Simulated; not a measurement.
Geometry relaxation, with input and output: GaH5O3 (part 2 of 2)

The same run, continued: GaH5O3; RKS B3LYP-D4/def2-SVP. The input holds or restrains some coordinates. It belongs to a series of runs on one base structure; here: pulled along the bonds that form and break, towards end A.

Geometry of the input (Å):
```
Ga -0.0352  -0.1383  0.4859
H  -1.2346  1.1645  -0.4794
O  -0.9555  -1.5014  1.0452
O  1.2704  0.5280  1.4246
H  -0.7828  0.8146  -1.2794
O  0.1626  0.0524  -1.6891
H  -0.7778  -1.8121  1.9314
H  1.8706  1.1871  1.0856
H  0.4823  -0.2947  -2.5248
```

Trajectory as extended XYZ, continued:
```
9
Properties=species:S:1:pos:R:3:forces:R:3 step=5 energy=-58591.57615
Ga   -0.3509    0.1763    0.8358    0.2117   0.0658  -0.5872
H    -1.2234    1.1616    0.0261   -0.1899   0.1806  -0.0491
O    -0.9822   -1.4801    1.0649    0.0046   0.0931   0.4327
O     1.2287    0.5177    1.5711    0.3897  -0.0873   0.2567
H    -0.6100    0.5315   -1.6877    0.6619  -1.1944  -1.1605
O     0.2332    0.3657   -2.1809    0.6202   0.1636   0.2320
H    -0.6047   -1.8631    1.8717    0.0059  -0.2131  -0.2016
H     1.8809    1.0861    1.1371   -0.3466  -0.0017   0.0109
H     0.4285   -0.4955   -2.6380   -1.3576   0.9935   1.0661
9
Properties=species:S:1:pos:R:3:forces:R:3 step=6 energy=-58591.82263
Ga   -0.3333    0.1335    0.8199    0.1122  -0.2128  -0.0871
H    -1.1393    1.0829   -0.0873   -0.2167   0.1636   0.0128
O    -1.0517   -1.4609    1.2512    0.5699   0.0536   0.5630
O     1.2277    0.4461    1.6306    0.3354   0.1244  -0.0705
H    -0.6192    0.5577   -1.8689    0.2650  -0.3902  -0.4683
O     0.2666    0.4515   -2.2627    0.2554  -0.6513  -0.0578
H    -0.5220   -1.8755    1.9679   -0.4115   0.1747  -0.5891
H     1.8413    1.0981    1.2497   -0.4155  -0.2058   0.1030
H     0.3299   -0.4332   -2.7003   -0.4943   0.9439   0.5941
9
Properties=species:S:1:pos:R:3:forces:R:3 step=7 energy=-58591.88293
Ga   -0.3279    0.1316    0.8455    0.0399  -0.3537  -0.1544
H    -1.1219    1.0005   -0.1461   -0.2076   0.2809   0.1055
O    -1.0754   -1.4076    1.3700    0.2597  -0.1543   0.1353
O     1.2663    0.3730    1.6117    0.2601   0.5735  -0.1556
H    -0.5015    0.6997   -1.9461    0.2538   0.0085  -0.1242
O     0.3674    0.3753   -2.2417   -0.3472  -0.2707   0.0777
H    -0.4634   -1.9209    1.9269   -0.2645   0.1388  -0.1587
H     1.7206    1.1817    1.3110   -0.1354  -0.3984   0.1634
H     0.1358   -0.4333   -2.7311    0.1413   0.1755   0.1109
9
Properties=species:S:1:pos:R:3:forces:R:3 step=8 energy=-58591.90742
Ga   -0.3329    0.1113    0.8145    0.3804  -0.0111  -0.0552
H    -1.1335    1.0353   -0.1159   -0.2511   0.2266  -0.0542
O    -1.0207   -1.4662    1.2569   -0.1616  -0.1094   0.0060
O     1.2301    0.4581    1.6132   -0.0309  -0.0502   0.0052
H    -0.3651    0.7810   -1.8647    0.0459  -0.0090  -0.1758
O     0.3912    0.3255   -2.2672   -0.0815  -0.1271   0.2555
H    -0.4948   -1.9499    1.9055    0.0605  -0.0557   0.0118
H     1.7200    1.2066    1.2531    0.0078   0.0653  -0.0041
H     0.0058   -0.5015   -2.5954    0.0305   0.0706   0.0108
9
Properties=species:S:1:pos:R:3:forces:R:3 step=9 energy=-58591.91705
Ga   -0.2613    0.1893    0.8446    0.0690  -0.3947  -0.1455
H    -1.0636    1.1150   -0.0891   -0.1658   0.2975   0.0163
O    -1.0073   -1.4137    1.1318    0.1821  -0.0149   0.1260
O     1.2676    0.5038    1.7155    0.0135   0.0446  -0.0497
H    -0.4329    0.6764   -1.8560    0.0808  -0.0263  -0.1921
O     0.3234    0.2283   -2.2693   -0.0591   0.0472   0.3306
H    -0.5016   -2.0033    1.7132   -0.0804   0.1497  -0.1230
H     1.7357    1.2958    1.4180   -0.0196  -0.0275   0.0522
H    -0.0600   -0.5914   -2.6087   -0.0204  -0.0754  -0.0148
9
Properties=species:S:1:pos:R:3:forces:R:3 step=10 energy=-58591.91947
Ga   -0.2684    0.1653    0.8344    0.1737  -0.2459  -0.1319
H    -1.0476    1.1081   -0.1031   -0.1926   0.2505   0.0121
O    -0.9944   -1.4378    1.1427    0.0155   0.0456   0.0103
O     1.2525    0.5072    1.7123    0.0218   0.0398  -0.0470
H    -0.3815    0.7306   -1.8686    0.3077  -0.2398  -0.3268
O     0.3380    0.2070   -2.2746   -0.4040  -0.0078   0.3491
H    -0.4946   -2.0010    1.7483    0.0270   0.0238  -0.0152
H     1.7158    1.3039    1.4185   -0.0502  -0.0559   0.0489
H    -0.1199   -0.5831   -2.6099    0.1012   0.1897   0.1005
9
Properties=species:S:1:pos:R:3:forces:R:3 step=11 energy=-58591.92562
Ga   -0.2647    0.1776    0.8258    0.2236  -0.1715  -0.1383
H    -1.0093    1.1494   -0.1095   -0.2145   0.2379   0.0249
O    -0.9878   -1.4267    1.1226    0.0037   0.0159  -0.0193
O     1.2519    0.4883    1.7218   -0.0054  -0.0051   0.0041
H    -0.3962    0.7103   -1.8829    0.0525  -0.0353  -0.1787
O     0.3113    0.1859   -2.2912   -0.0429  -0.0106   0.2929
H    -0.4582   -1.9871    1.7050    0.0036  -0.0094   0.0075
H     1.6984    1.3152    1.4998   -0.0157  -0.0063   0.0025
H    -0.1454   -0.6127   -2.5915   -0.0050  -0.0155   0.0043
9
Properties=species:S:1:pos:R:3:forces:R:3 step=12 energy=-58591.92304 accepted=F
Ga   -0.2128    0.2218    0.8067    0.1556  -0.3101  -0.0543
H    -0.9400    1.2310   -0.1054   -0.1687   0.2283   0.0200
O    -0.9434   -1.4063    0.9828    0.1923   0.0900   0.0514
O     1.2535    0.5125    1.7947    0.0604   0.1972  -0.0882
H    -0.4036    0.6843   -1.8853    0.1247  -0.1702  -0.2872
O     0.2452    0.1135   -2.3356   -0.4507  -0.4887   0.3169
H    -0.4381   -2.0011    1.5583   -0.0787   0.1052  -0.0902
H     1.6876    1.3699    1.6534   -0.1553  -0.2562   0.0276
H    -0.2484   -0.7254   -2.4696    0.3203   0.6046   0.1038
9
Properties=species:S:1:pos:R:3:forces:R:3 step=13 energy=-58591.92930
Ga   -0.2405    0.2092    0.8204    0.2051  -0.2322  -0.1548
H    -0.9699    1.1988   -0.1074   -0.2032   0.2573   0.0239
O    -0.9554   -1.4130    1.0358    0.0260   0.0300   0.0114
O     1.2502    0.4987    1.7647   -0.0022   0.0023   0.0039
H    -0.4062    0.6830   -1.8778    0.0294  -0.0290  -0.1858
O     0.2742    0.1396   -2.3060   -0.0486  -0.0522   0.2892
H    -0.4424   -1.9848    1.6229   -0.0115   0.0016  -0.0134
H     1.6923    1.3391    1.5888   -0.0159  -0.0056   0.0049
H    -0.2023   -0.6705   -2.5415    0.0209   0.0278   0.0208
9
Properties=species:S:1:pos:R:3:forces:R:3 step=14 energy=-58591.92875 accepted=F
Ga   -0.2022    0.2166    0.8002    0.1437  -0.1940  -0.0863
H    -0.9214    1.2202   -0.1206   -0.1820   0.2563   0.0250
O    -0.9322   -1.4046    0.9811    0.0804   0.0168   0.0088
O     1.2478    0.5045    1.8085    0.0114   0.0240  -0.0415
H    -0.4392    0.6868   -1.9124    0.0707  -0.0912  -0.2078
O     0.2324    0.1291   -2.3391   -0.2306  -0.3391   0.2855
H    -0.4401   -1.9855    1.5782   -0.0291   0.0219  -0.0353
H     1.6853    1.3548    1.6666   -0.0368  -0.0494   0.0068
H    -0.2303   -0.7218   -2.4625    0.1723   0.3549   0.0448
9
Properties=species:S:1:pos:R:3:forces:R:3 step=15 energy=-58591.93032
Ga   -0.2283    0.2158    0.8124    0.1941  -0.2061  -0.1439
H    -0.9523    1.2143   -0.1100   -0.1978   0.2567   0.0212
O    -0.9439   -1.4074    1.0076    0.0107   0.0055  -0.0001
O     1.2502    0.4993    1.7766    0.0097   0.0132   0.0020
H    -0.4106    0.6807   -1.8805    0.0594  -0.0601  -0.2135
O     0.2585    0.1288   -2.3178   -0.1022  -0.0706   0.3156
H    -0.4383   -1.9850    1.5952   -0.0060  -0.0010  -0.0090
H     1.6848    1.3477    1.6212   -0.0116  -0.0118   0.0064
H    -0.2201   -0.6940   -2.5047    0.0437   0.0743   0.0212
9
Properties=species:S:1:pos:R:3:forces:R:3 step=16 energy=-58591.93140
Ga   -0.2174    0.2280    0.8159    0.2074  -0.2070  -0.1991
H    -0.9199    1.2296   -0.1202   -0.2068   0.2673   0.0558
O    -0.9287   -1.4009    0.9768    0.0022   0.0039   0.0086
O     1.2502    0.5007    1.8000    0.0205   0.0531   0.0084
H    -0.4295    0.6779   -1.9028    0.0789  -0.0807  -0.2015
O     0.2393    0.1087   -2.3182   -0.1217  -0.0762   0.2964
H    -0.4288   -1.9845    1.5631   -0.0074  -0.0030  -0.0042
H     1.6788    1.3571    1.6688   -0.0299  -0.0496   0.0091
H    -0.2441   -0.7165   -2.4834    0.0568   0.0921   0.0265
```

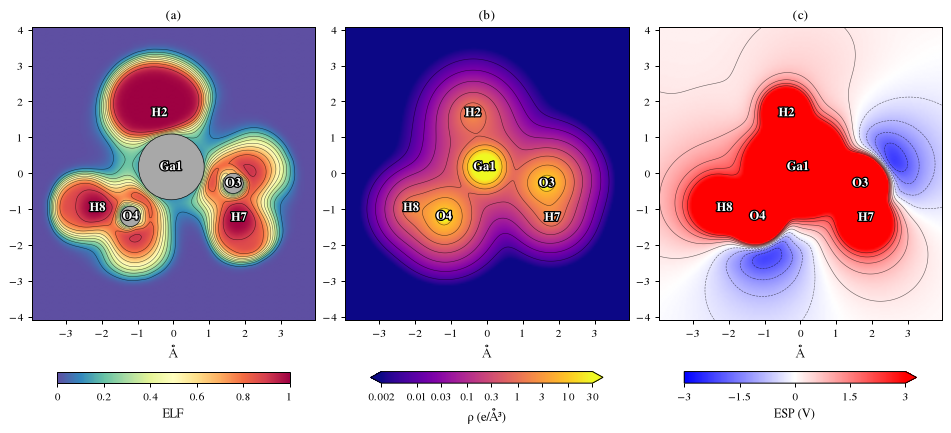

*(a) electron localisation function; (b) total electron density; (c) molecular electrostatic potential on the plane of atoms H2, Ga1 and O4. Grey discs, where drawn, cover atomic cores.*

The section cuts through Ga, H and O sites.

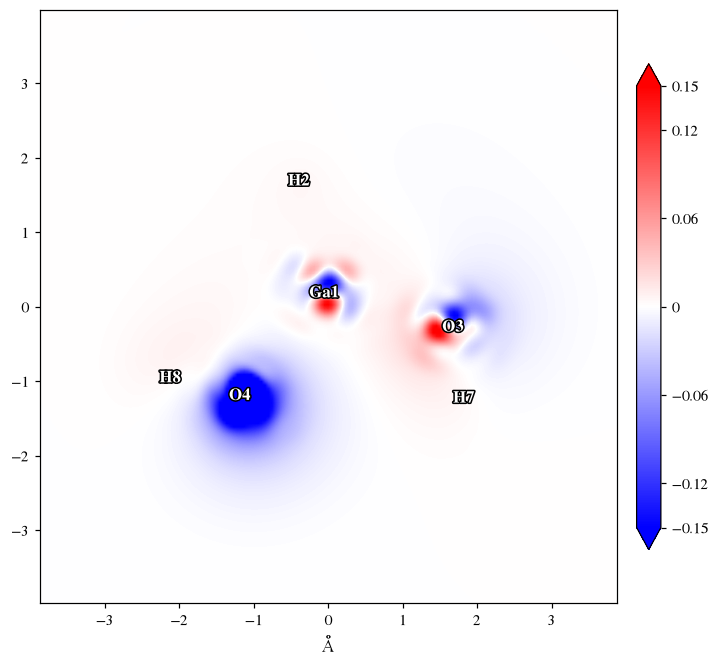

*One frontier orbital on the plane of atoms Ga1, O3 and H7 (values in Å⁻³ᐟ²; the overall sign is arbitrary).*

The HOMO, at −8.08 eV.

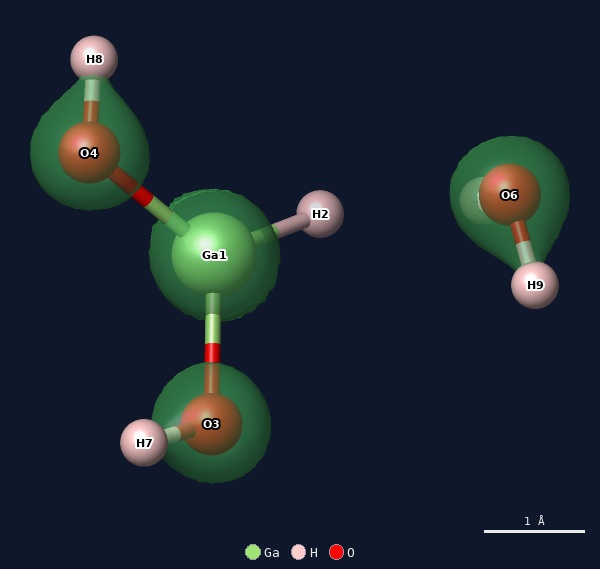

*Isosurface of the electron density at 2 e/Å³ (green), seen at a tilt.*

At this value the surface falls into four separate pieces. It is pinched off along the Ga···H (2.76 Å), Ga–O (1.78 Å) and Ga–H (1.54 Å) contacts. On the grid the lowest density along these lines, outside the cores, is 0.09 e/Å³ (Ga···H, 2.76 Å), 0.87 e/Å³ (Ga–O, 1.78 Å), 2.3 e/Å³ (O–H, 0.97 Å) and 0.8 e/Å³ (Ga–H, 1.54 Å).

Summary:

| quantity | value |
| --- | --- |
| outcome | converged under the restraints of the input |
| total energy | −58591.9316 eV |
| mean-field energy | −58591.7308 eV |
| largest force (length of the vector) at the end, held atoms and coordinates included | 0.354 eV/Å |
| wall time | 26 s (CPU time 49 s) |
| peak memory | 0.24 GiB |

Hardware used: 2 threads of Intel Xeon Platinum 8488C (Sapphire Rapids). The host was shared, and the program was a development build.
